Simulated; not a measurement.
# LaN (model cell, started as CsCl type): following an unstable mode

Which phase does LaN (model cell, started as CsCl type) fall into along its unstable mode, and how much energy does it gain?

Program: an electronic-structure code. Level of theory: DFT PBEsol, scalar-relativistic, plane waves, PAW. Results are calculated unless marked as measured.

The structure was built from a prototype and need not be the compound's stable phase.

## (1) The starting structure

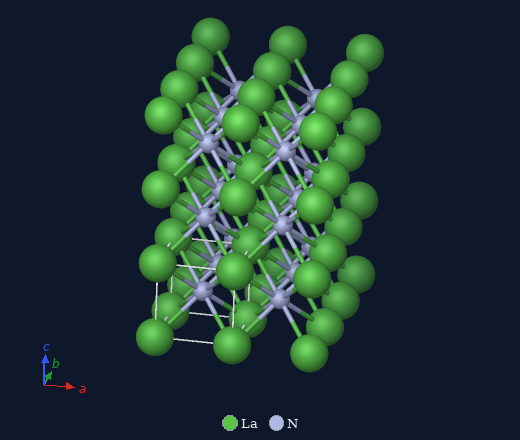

The cell as given, slightly off an axis (lanthanum green, nitrogen light blue). 2×3×3 cells are drawn. Some periodic images of atoms are drawn too.

## (2) The dispersion

The cell comes from relaxations at this level that are not shown. Stability and thermal properties need the whole zone. Linear response on a 4×4×4 q mesh gives force constants as far as a supercell of that size would.

input.yaml reads:

```yaml
crystal:
  lattice:
    - [3.1239275038, 0.0, 0.0]
    - [0.0, 3.1239275038, 0.0]
    - [0.0, 0.0, 3.1239275038]
  atoms:
    - { symbol: La, position: [0.0, 0.0, 0.0] }
    - { symbol: "N", position: [0.5, 0.5, 0.5] }
kpoints:
  mp_grid: { grid: [12, 12, 12] }
hamiltonian:
  xc: pbesol
scf:
  occupations: { method: methfessel_paxton, width: 0.15 }
output:
  eigenvalues: true
phonons:
  method: dfpt
  qmesh: [4, 4, 4]
  temperatures: { t_max: 1000, t_step: 50 }
  qpath:
    path:
      - [[0.0, 0.0, 0.0], [0.0, 0.5, 0.0], [0.5, 0.5, 0.0], [0.0, 0.0, 0.0], [0.5, 0.5, 0.5], [0.0, 0.5, 0.0]]
      - [[0.5, 0.5, 0.5], [0.5, 0.5, 0.0]]
    npoints: 10
```

The run is started by

```console
dft run input.yaml --threads 4 --pin off --max-ram 7168MiB --backend cpu --events-out ev --progress --plain --runs-dir out
```

Numbers of over 12 decimals in the logs are rounded to 6 here.

Log:

```text
Engine: dft, aarch64-unknown-linux-gnu
Pseudopotentials: kind: paw
Pseudopotential: La, paw, valence charge 11, recommended cutoff 420 eV (normal), La.paw
Pseudopotential: N, paw, valence charge 5, recommended cutoff 420 eV (normal), N.paw
Functional definition: PBEsol
  exchange = pbesol_x
  correlation = pbesol_c
Crystal: 2 atoms, lattice volume = 30.486 Å³
Basis set: ecut = 420 eV, 619 PW (Γ), exchange–correlation on 48×48×48 points (8 copies of the dense FFT grid, shifted against one another)
Bands: 12, of which v1, the nominal top of the filled ones, is band 8 counted from 1 (7 counted from 0)
Symmetry: 48 space group operations
k-points: 84 of 1728
Non-local potential: La, projectors of the file, l = 0: 3, l = 1: 2, l = 2: 2, l = 3: 3
Non-local potential: N, projectors of the file, l = 0: 2, l = 1: 2, l = 2: 1
PAW form: soft (Blöchl's): semilocal exchange-correlation on the pseudo side does not see the compensation charge
PAW frozen core: La, regenerated for the run's functional, and the local potential with it (the file was generated under x = pbe(κ = 0.804, μ = 0.219515), c = pbe(β = 0.066725))
PAW frozen core: N, regenerated for the run's functional, and the local potential with it (the file was generated under x = pbe(κ = 0.804, μ = 0.219515), c = pbe(β = 0.066725))
PAW one-centre angular grid: La, 590 points (default); XC on 64 Gauss nodes
PAW one-centre angular grid: N, 110 points (default); XC on 64 Gauss nodes
Initial density: superposition of atomic densities (neutral atoms: chi_scale 0, normalization atom), corrected by the library's trained network
Initial wavefunctions: pseudopotential atomic-orbital guess
Functional: x = pbesol(κ = 0.804, μ = 0.123457), c = pbesol(β = 0.046)
SCF iter   1: F=—  HF=-6541.477024 eV  |F-HF|=—  |Δ(HF+E_count)|=         —  Δρ=1.12e-2  dr2=3.26e-2  ethr=1.77e-3  ⟨swp⟩=3.6  Hψ=4404  notcnv=0
preconditioner: auto → none  [metal: Δε(μ)=0.091 eV  Ē_g=11.782 eV  σ=0.150 eV  W_gap=0.46  n_scr=6 (ndim 8)  ℏωp=25.2 eV  f_vac=0.000  D(μ)=0.34/eV (n_scr^D=0)  sad-step TF]
SCF iter   2: F=—  HF=-6541.471891 eV  |F-HF|=—  |Δ(HF+E_count)|=   5.13e-3  S|Δr|=    0.00e0  Δρ=4.63e-3  dr2=4.78e-3  ethr=2.04e-4  ⟨swp⟩=1.0  Hψ=1691  notcnv=0
SCF iter   3: F=—  HF=-6541.471225 eV  |F-HF|=—  |Δ(HF+E_count)|=   6.66e-4  S|Δr|=    0.00e0  Δρ=1.03e-3  dr2=2.92e-4  ethr=2.99e-5  ⟨swp⟩=2.1  Hψ=1340  notcnv=0
SCF iter   4: F=—  HF=-6541.471186 eV  |F-HF|=—  |Δ(HF+E_count)|=   3.95e-5  S|Δr|=    0.00e0  Δρ=1.19e-4  dr2=2.85e-6  ethr=1.82e-6  ⟨swp⟩=2.0  Hψ=1582  notcnv=0
SCF iter   5: F=—  HF=-6541.471185 eV  |F-HF|=—  |Δ(HF+E_count)|=   5.32e-7  S|Δr|=    0.00e0  Δρ=1.74e-5  dr2=3.72e-8  ethr=1.78e-8  ⟨swp⟩=2.3  Hψ=1425  notcnv=0
SCF iter   6: F=—  HF=-6541.471185 eV  |F-HF|=—  |Δ(HF+E_count)|=   5.03e-7  S|Δr|=    0.00e0  Δρ=2.84e-6  dr2=1.48e-9  ethr=2.32e-10  ⟨swp⟩=2.4  Hψ=1654  notcnv=0
SCF iter   7: F=-6541.471185 eV  HF=-6541.471185 eV  |F-HF|=1.82e-12  |Δ(HF+E_count)|=  1.40e-10  S|Δr|=    0.00e0  Δρ=2.41e-7  dr2=4.75e-12  ethr=1.00e-12  ⟨swp⟩=5.5  Hψ=4885  notcnv=0
SCF 1 converged in 7 iterations: F = -6541.471185 eV  dr2 = 4.75e-12
  greatest PAW one-centre occupation: 0.971 electrons in one spin orbital (limit 2), on the La atom at site 0 (counted from 0), in its partial waves of l = 0
Initial density: read from a saved state, or passed on in memory by an earlier SCF of this step, an earlier step, the calling program or the single point that the run made first
iter 1 solved again at ethr=4.64e-8 eV; its pass at ethr=3.10e-3 eV (dr2=7.42e-6 eV) is discarded
SCF iter   1: F=—  HF=-6541.471185 eV  |F-HF|=—  |Δ(HF+E_count)|=         —  Δρ=2.83e-7  dr2=1.63e-11  ethr=4.64e-8  ⟨swp⟩=3.0  Hψ=7793  notcnv=0
eigensolver tolerance schedule: the retry pair's looser diagonalisation over-reported the residual by 455180.25 of it (diagonalisation noise at an unbounded share of the residual, at the tolerance the schedule requests for it); recorded, not acted on — ethr = c·dr2/N_el stays at c = 1.0e-1
preconditioner: auto → none  [insulator: Δε(μ)=0.136 eV  Ē_g=11.830 eV  σ=0.150 eV  W_gap=0.65  n_scr=6 (ndim 8)  ℏωp=25.2 eV  f_vac=0.000  D(μ)=0.27/eV (n_scr^D=0)  ε∞_Penn≈5.5]
SCF iter   2: F=—  HF=-6541.471185 eV  |F-HF|=—  |Δ(HF+E_count)|=   3.54e-7  S|Δr|=    0.00e0  Δρ=3.14e-7  dr2=1.08e-11  ethr=1.00e-12  ⟨swp⟩=3.0  Hψ=2355  notcnv=0
SCF iter   3: F=-6541.471185 eV  HF=-6541.471185 eV  |F-HF|=9.09e-13  |Δ(HF+E_count)|=  1.82e-12  S|Δr|=    0.00e0  Δρ=2.15e-7  dr2=4.05e-12  ethr=1.00e-12  ⟨swp⟩=2.0  Hψ=2000  notcnv=0
SCF 2 converged in 3 iterations: F = -6541.471185 eV  dr2 = 4.05e-12
phonons: the bands overlap, so this run is a metal and interpolates without the dipole-dipole term. If the crystal is really an insulator or semiconductor, its LO-TO splitting is missing
NSCF: frozen V_eff on 84 k-points
WARN: eigensolver did not converge in 2 slots of this pass, the one above among them; of largest residual over every band (k=22): 1 band(s) unlocked (lowest unlocked band 11, counted from 0; max residual 1.02e-3 eV among the unlocked bands, 1.02e-3 eV over every band); of lowest unlocked band (k=22): band 11
NSCF: frozen V_eff on 196 k-points
DFPT response loops at q = (0, 0, 0) (fractional): preconditioner auto → Kerker (q_TF=auto, 2.450 Å⁻¹) (partly filled bands, converged f_vac=0.000); β = 1.00, the filter's whole step (`scf.mixing.beta` (0.50) is not read by the response loops under this deck's `scf.mixing.preconditioner`; to damp them name `kerker` or `kerker_dos`, under which they read `scf.mixing.beta`, and type it under 1.00, their step now; both keys bind the ground state too); Broyden in place of MSR1
NSCF: frozen V_eff on 1176 k-points
DFPT response loops at q = (0, 0, 0.25) (fractional): mixed as the last ones told, above
NSCF: frozen V_eff on 686 k-points
DFPT response loops at q = (0, 0, -0.5) (fractional): mixed as the last ones told, above
NSCF: frozen V_eff on 2016 k-points
DFPT response loops at q = (0, 0.25, 0.25) (fractional): mixed as the last ones told, above
NSCF: frozen V_eff on 1176 k-points
DFPT response loops at q = (0, 0.25, -0.5) (fractional): mixed as the last ones told, above
NSCF: frozen V_eff on 686 k-points
DFPT response loops at q = (0, -0.5, -0.5) (fractional): mixed as the last ones told, above
NSCF: frozen V_eff on 1872 k-points
DFPT response loops at q = (0.25, 0.25, 0.25) (fractional): mixed as the last ones told, above
NSCF: frozen V_eff on 2016 k-points
DFPT response loops at q = (0.25, 0.25, -0.5) (fractional): mixed as the last ones told, above
NSCF: frozen V_eff on 1176 k-points
DFPT response loops at q = (0.25, -0.5, -0.5) (fractional): mixed as the last ones told, above
NSCF: frozen V_eff on 392 k-points
DFPT response loops at q = (-0.5, -0.5, -0.5) (fractional): mixed as the last ones told, above
SCF converged after 7 iterations
Stability not checked: this state was not tested for a lower state beside it, because cold or Methfessel-Paxton smearing, or corrected tetrahedra, fill the levels in a way that the test cannot read (fill_not_monotonic; see scf.lower_state_search)
Free energy (F): -6541.471185 eV
Harris-Foulkes:  -6541.471185 eV  (|F-HF|=1.82e-12)
Internal energy: -6541.472608 eV  (E = F + TS)
E sigma→0 (E₀):  -6541.471540 eV
Entropy (-TS):   0.001424 eV (0.712 meV/atom)
Fermi energy:    14.921077 eV
--- Per-component energies (eV) ---
  E_band       = 50.975435
  E_kinetic    = 323.447248
  E_local      = -293.873243  (includes V_loc(G=0)·N_el)
  E_nonlocal   = 145.008430
  E_hartree    = 93.558114
  E_xc         = -199.423980
  E_vxc        = -225.376360  (∫ρ·V_xc dr)
  E_paw        = -5452.353808  (= ΣΔE_a)
  E_vpaw       = -85.346963  (= ΣTr[D̂ρ^β])
  E_aug_tail   = 0.000086  (compensation charges beyond the density's cutoff)
  E_ewald      = -1158.033062
  E_core_change = 0.197608  (= ΣΔE_core)
  E_smearing   = 0.001424  (= −TS)
  E_closure    = 0.000000  (closes the sum)
  Σ components = -6541.471185   (vs F -6541.471185, Δ=0.00e0)
--- Band table (eV; the first three rows and the last of 84) ---
  k-point 0: bands = [... 4 lower, 2.5509, 14.2705, 14.2705, 15.1919, 15.1919, 15.1919, 18.2660, 18.2660]
  k-point 1: bands = [... 4 lower, 2.8653, 14.3280, 14.3415, 15.1119, 15.1119, 15.1761, 18.2300, 18.2748]
  k-point 2: bands = [... 4 lower, 3.4030, 13.8504, 14.4947, 14.8840, 14.8840, 15.8660, 18.1218, 18.3019]
  k-point 83: bands = [... 4 lower, 3.5976, 10.4495, 10.4495, 10.4495, 18.4435, 18.4435, 18.4435, 18.9011]
--- Phonons (Γ-DFPT): 2 representative perturbations + reference (Σ response iterations 6) ---
  ASR residual: 3.470e-4 → 0.000e0 eV/Å²; symmetrization residual: 1.331e-7 eV/Å²
  ASR residual per site (eV/Å²): 3.47e-4 3.62e-5
  Γ frequencies (cm⁻¹): -287.42 -287.42 -287.42 0.00 0.00 0.00
--- Phonons (arbitrary-q DFPT): 10 irreducible q on the 4×4×4 mesh ---
  q = [0.0000, 0.0000, 0.0000] (star 1, of the zone-centre solve; hermiticity 6.89e-8, symmetrization 8.72e-13): -287.42 -287.42 -287.42 -0.00 -0.00 0.00
  q = [0.0000, 0.0000, 0.2500] (star 6, 4 solved perturbations in 1848 linear systems a pass and spin channel, the states on 588 of 1728 k-point pairs; hermiticity 4.21e-8, symmetrization 1.85e-13): -136.86 -136.86 42.68 42.68 130.88 403.73
  q = [0.0000, 0.0000, -0.5000] (star 3, 4 solved perturbations in 1078 linear systems a pass and spin channel, the states on 343 of 1728 k-point pairs; hermiticity 3.49e-14, symmetrization 5.13e-14): -105.11 -105.11 161.51 163.82 163.82 494.83
  q = [0.0000, 0.2500, 0.2500] (star 12, 4 solved perturbations in 3108 linear systems a pass and spin channel, the states on 1008 of 1728 k-point pairs; hermiticity 7.81e-8, symmetrization 6.46e-14): -116.73 22.73 92.86 109.48 270.23 413.46
  q = [0.0000, 0.2500, -0.5000] (star 12, 6 solved perturbations on 588 of 1728 k-point pairs; hermiticity 4.90e-8, symmetrization 6.95e-15): -118.39 73.76 94.62 148.16 304.56 441.68
  q = [0.0000, -0.5000, -0.5000] (star 3, 4 solved perturbations in 1078 linear systems a pass and spin channel, the states on 343 of 1728 k-point pairs; hermiticity 9.01e-9, symmetrization 1.92e-14): -126.01 -95.39 132.91 132.91 371.56 371.56
  q = [0.2500, 0.2500, 0.2500] (star 8, 2 solved perturbations on 936 of 1728 k-point pairs; hermiticity 9.71e-8, symmetrization 1.34e-13): 74.56 81.21 81.21 293.23 293.23 380.62
  q = [0.2500, 0.2500, -0.5000] (star 12, 4 solved perturbations in 3108 linear systems a pass and spin channel, the states on 1008 of 1728 k-point pairs; hermiticity 2.61e-8, symmetrization 1.37e-13): 27.53 69.71 132.10 276.91 320.80 410.98
  q = [0.2500, -0.5000, -0.5000] (star 6, 4 solved perturbations in 1848 linear systems a pass and spin channel, the states on 588 of 1728 k-point pairs; hermiticity 2.45e-8, symmetrization 1.08e-13): 29.01 117.24 117.24 291.77 378.76 378.76
  q = [-0.5000, -0.5000, -0.5000] (star 1, 2 solved perturbations on 196 of 1728 k-point pairs; hermiticity 1.90e-13, symmetrization 9.88e-13): 105.91 105.91 105.91 395.48 395.48 395.48
  sum rule: each row above includes the acoustic sum rule's correction from the zone centre's row sums; it moved no ω² by more than (0.84 cm⁻¹)²
  mesh force constants: q→R imaginary residual 4.88e-19; ASR residual 3.470e-4 → 0.000e0 eV/Å²; symmetrization residual 6.217e-15 eV/Å²
  interpolated dispersion: 62 rows × 6 modes
  density of states and harmonic sums: on the 20×20×20 q-mesh, interpolated from the force constants of a 4×4×4 supercell (no non-analytic term)
  largest difference from the sums on the solved wave vectors: F 1.10e-1 eV, S 1.39e-4 and C_V 3.91e-5 eV/K
  zero-point energy: 0.065076 eV/cell   skipped modes (ω ≤ 0): 361, of them read as no rigid motion or as one in doubt: 358 (1.181e0 modes/cell left out, lowest -287.42 cm⁻¹)   left out of the sums: 1.97e-1 of the cell's modes: C_V's classical limit lies that fraction below 3 k_B per atom; for a crystal, a wire or a layer, F and S can be off by more, and a phonons.interpolated_qmesh denser along its periods is the remedy for the sampling
```

The job ended after 4.6 min (4 threads of Arm Neoverse N1, shared host; peak memory 1.4 GiB).

Numbers from this step:

```yaml
volume_per_atom: 15.24 Å³
gap_on_the_k_mesh: 0 eV
sum_rule_residual_before_enforcement: 3.47e-4 eV/Å²
lowest_frequency_on_the_path: -287.4 cm⁻¹
point_group: m-3m
highest_frequency_on_the_path_or_at_a_solved_wavevector: 494.8 cm⁻¹
highest_optical_mode_at_the_zone_centre_no_lo_to_term: -287.4 cm⁻¹
lowest_optical_zone_centre_mode: -287.4 cm⁻¹
lowest_mode_on_the_q_mesh_acoustic_modes_at_gamma_apart: -287.4 cm⁻¹
```

Frequencies (cm⁻¹) solved at each irreducible wavevector; negative means imaginary. Frequencies by wavevector, by row:

```tsv
q in reciprocal lattice units	star	mode 1	mode 2	mode 3	mode 4	mode 5	mode 6
0 0 0	1	-287.4	-287.4	-287.4	0	0	0
0 0 0.25	6	-136.9	-136.9	42.7	42.7	130.9	403.7
0 0 -0.5	3	-105.1	-105.1	161.5	163.8	163.8	494.8
0 0.25 0.25	12	-116.7	22.7	92.9	109.5	270.2	413.5
0 0.25 -0.5	12	-118.4	73.8	94.6	148.2	304.6	441.7
0 -0.5 -0.5	3	-126	-95.4	132.9	132.9	371.6	371.6
0.25 0.25 0.25	8	74.6	81.2	81.2	293.2	293.2	380.6
0.25 0.25 -0.5	12	27.5	69.7	132.1	276.9	320.8	411
0.25 -0.5 -0.5	6	29	117.2	117.2	291.8	378.8	378.8
-0.5 -0.5 -0.5	1	105.9	105.9	105.9	395.5	395.5	395.5
```

Interpolated from a 4×4×4 q mesh. Phonon branches along the path, in cm⁻¹:

```tsv
point	branch 1	branch 2	branch 3	branch 4	branch 5	branch 6
Γ	-287	-287	-287	0	0	0
X	-105	-105	162	164	164	495
M	-126	-95	133	133	372	372
Γ	-287	-287	-287	0	0	0
R	106	106	106	396	396	396
X	-105	-105	162	164	164	495
jump to R	106	106	106	396	396	396
M	-126	-95	133	133	372	372
```

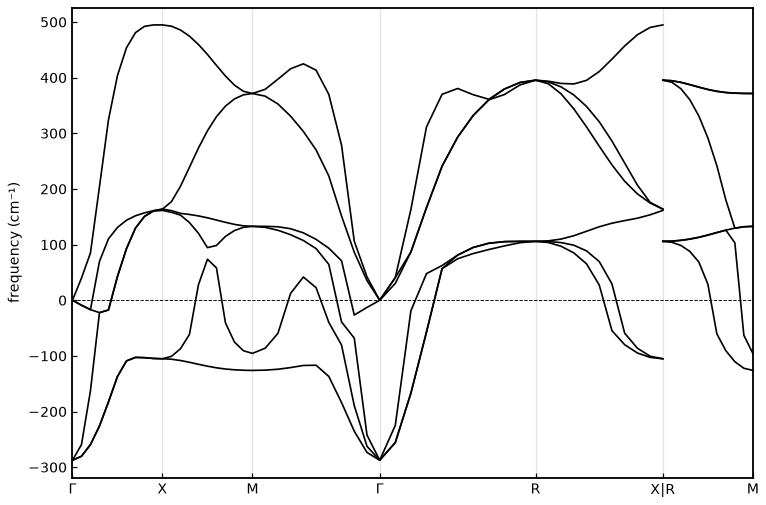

Phonon branches along the path.

Symmetry leaves 10 wavevectors to solve. The lowest mode among them, the acoustic zeros apart, lies at Γ and is imaginary, 287.4i cm⁻¹, so the energy falls along it.

## (3) The mode frozen in, largest atomic shift 0 Å

The mode followed lies at q = (0, -0.5, -0.5) with frequency 126.0i cm⁻¹, one of the unstable modes though not the softest. At small amplitude the distorted cell has space group no. 129 by a symmetry search on the positions. The undistorted cell that holds it gives the zero of energy on the same k mesh.

System of this step: LaN (model cell, started as CsCl type). The structure is cubic, space group Pm-3m (No. 221). The conventional cell has a = 3.124 Å, b = 3.124 Å, c = 3.124 Å, α = 90.00°, β = 90.00°, γ = 90.00°. La has 8 N at 2.71 Å nearest. Nearest to N lie 8 La at 2.71 Å. Farther neighbours and most contacts between anions are not listed.

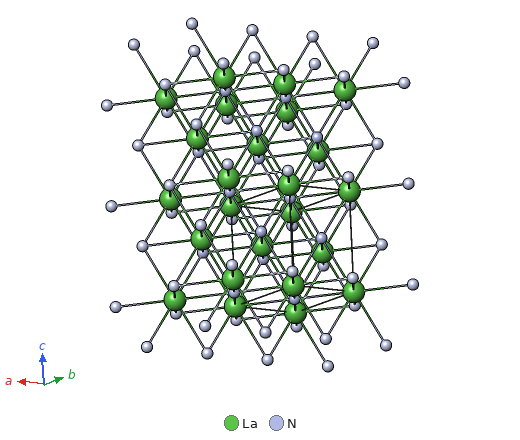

The cell of this step (lanthanum green, nitrogen light blue). 2×1×2 cells are drawn. Some periodic images of atoms are drawn too.

input.yaml reads:

```yaml
crystal:
  lattice:
    - [-3.1239275038, 0.0, 0.0]
    - [0.0, -3.1239275038, -3.1239275038]
    - [0.0, -3.1239275038, 3.1239275038]
  atoms:
    - { symbol: La, position: [0.0, 0.5, 0.5] }
    - { symbol: La, position: [0.0, 0.0, 0.0] }
    - { symbol: "N", position: [0.5, 0.0, 0.5] }
    - { symbol: "N", position: [0.5, 0.5, 0.0] }
kpoints:
  mp_grid: { grid: [12, 8, 8] }
hamiltonian:
  xc: pbesol
scf:
  occupations: { method: methfessel_paxton, width: 0.15 }
output:
  forces: true
  stress: true
  eigenvalues: true
```

Log:

```text
[...]
Crystal: 4 atoms, lattice volume = 60.972 Å³
Basis set: ecut = 420 eV, 1195 PW (Γ), exchange–correlation on 48×60×60 points (8 copies of the dense FFT grid, shifted against one another)
Bands: 20, of which v1, the nominal top of the filled ones, is band 16 counted from 1 (15 counted from 0)
Symmetry: 32 space group operations
[...]
k-points: 105 of 768
[...]
--- Band table (eV; the first three rows and the last of 105) ---
  k-point 0: bands = [... 12 lower, 14.2700, 14.2707, 14.7129, 15.1924, 15.1924, 15.1925, 16.6611, 18.0240]
  k-point 1: bands = [... 12 lower, 14.3269, 14.4162, 14.6402, 14.9413, 15.1055, 15.2897, 16.8166, 18.0867]
  k-point 2: bands = [... 12 lower, 14.1104, 14.4951, 14.5855, 14.8861, 15.0668, 15.7735, 17.0003, 18.0796]
  k-point 104: bands = [... 12 lower, 13.9722, 13.9722, 14.7130, 14.7130, 16.6602, 16.6602, 18.0246, 18.0246]
[key lines of the parts left out:]
SCF converged after 6 iterations
Free energy (F): -13082.942375 eV
Fermi energy:    14.926550 eV
P = ⅓ Tr σ = 0.0217 GPa (0.217 kbar)
```

Wall time 3.4 s (4 threads); peak memory 0.42 GiB.

Numbers from this step:

```yaml
pressure: 0.02170 GPa
energy_from_the_undistorted_cell: 0 meV/atom
```

The run ends at a pressure of 0.02 GPa.

## (4) The mode frozen in, largest atomic shift 0.6 Å

The atoms are moved along the unstable eigenvector, the largest shift by 0.6 Å, with the cell fixed.

input.yaml, the sections that differ from step 3:

```yaml
crystal:
  lattice:
    - [-3.1239275038, 0.0, 0.0]
    - [0.0, -3.1239275038, -3.1239275038]
    - [0.0, -3.1239275038, 3.1239275038]
  atoms:
    - { symbol: La, position: [0.1920659168, 0.5, 0.5] }
    - { symbol: La, position: [-0.1920659168, 0.0, 0.0] }
    - { symbol: "N", position: [0.5, 0.0, 0.5] }
    - { symbol: "N", position: [0.5, 0.5, 0.0] }
# kpoints, hamiltonian, scf, output: as in step 3
```

Log:

```text
[...]
Crystal: 4 atoms, lattice volume = 60.972 Å³
Basis set: ecut = 420 eV, 1195 PW (Γ), exchange–correlation on 48×60×60 points (8 copies of the dense FFT grid, shifted against one another)
Bands: 20, of which v1, the nominal top of the filled ones, is band 16 counted from 1 (15 counted from 0)
Symmetry: 16 space group operations
[...]
k-points: 105 of 768
[...]
--- Band table (eV; the first three rows and the last of 105) ---
  k-point 0: bands = [... 12 lower, 14.2742, 14.4887, 14.6538, 14.6538, 15.1723, 16.4848, 18.0275, 18.0621]
  k-point 1: bands = [... 12 lower, 14.0922, 14.2715, 14.4467, 14.8027, 15.5900, 16.4362, 18.0937, 18.1093]
  k-point 2: bands = [... 12 lower, 13.6741, 14.2608, 14.2654, 14.6819, 16.3398, 16.3649, 17.8249, 18.1850]
  k-point 104: bands = [... 12 lower, 13.2946, 13.2946, 13.4550, 13.4550, 17.5611, 17.5611, 17.8206, 17.8206]
[key lines of the parts left out:]
SCF converged after 6 iterations
Free energy (F): -13084.094098 eV
Fermi energy:    15.045434 eV
P = ⅓ Tr σ = 10.3521 GPa (103.521 kbar)
```

Run time: 3.8 s. Hardware: 4 threads; peak memory 0.42 GiB; 14 s of CPU time.

This step gave:

- pressure: 10.35 GPa
- gap on the k-mesh: 0.1591 eV
- energy from the undistorted cell: -287.8 meV/atom

The energy, extrapolated to zero smearing, is -287.81 meV/atom against the undistorted cell.

The run ends at a pressure of 10.35 GPa, with forces up to 0.46 eV/Å.

## (5) Energy along the mode, all amplitudes (two of the runs are shown above)

An imaginary frequency means negative curvature, so the energy should fall and then rise again as anharmonic terms take over.

This step gave:

| Property | Result |
| --- | --- |
| depth at the lowest point sampled | 287.8 meV/atom |
| largest atomic shift at that point | 0.6 Å |

Energy from the parent against largest atomic shift:

```tsv
largest atomic shift (Å)	energy from the parent (meV/atom)
0.000	0
0.040	-3.26
0.080	-13.0
0.140	-39.2
0.220	-92.3
0.320	-173
0.450	-263
0.600	-288
```

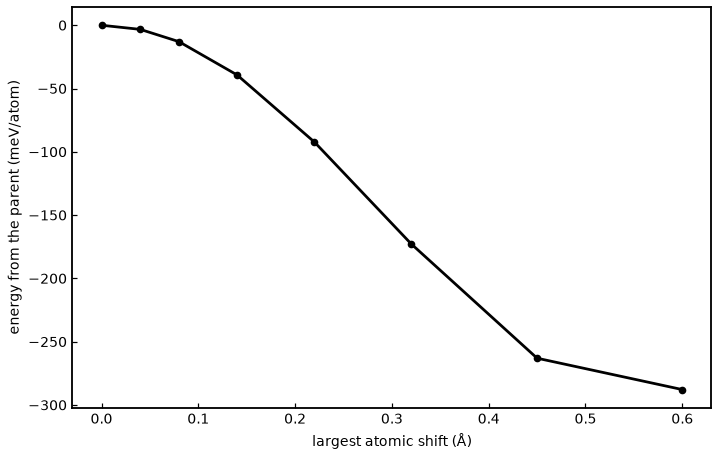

Energy from the parent, plotted against largest atomic shift.

Displacement at unit largest shift by atom:

```tsv
atom	x (Å)	y (Å)	z (Å)	size
La1	-1.00	0.00	0.00	1.00
La2	1.00	0.00	0.00	1.00
N3	0.00	0.00	0.00	0.00
N4	0.00	0.00	0.00	0.00
```

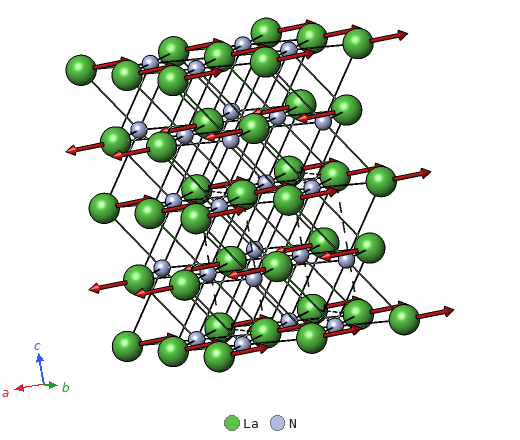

Displacement at unit largest shift as arrows, the longest 1 Å. 2×2×2 cells are drawn. Some periodic images of atoms are drawn too.

The lowest of the steps tried is the last one, at 0.6 Å, 288 meV/atom below the parent; the bottom of the well need not coincide with a step.

(Continued in part 2 of 3.)

[Logs are printed without paths, hosts, clocks, repeated set-up lines and the standing remarks that a program may print on its own settings, such as how far it seeks lower states.]

[Hosts, paths, dates, database ids (printed as entryN), source tags and the programs' standing remarks are cut or masked in the printed files.]
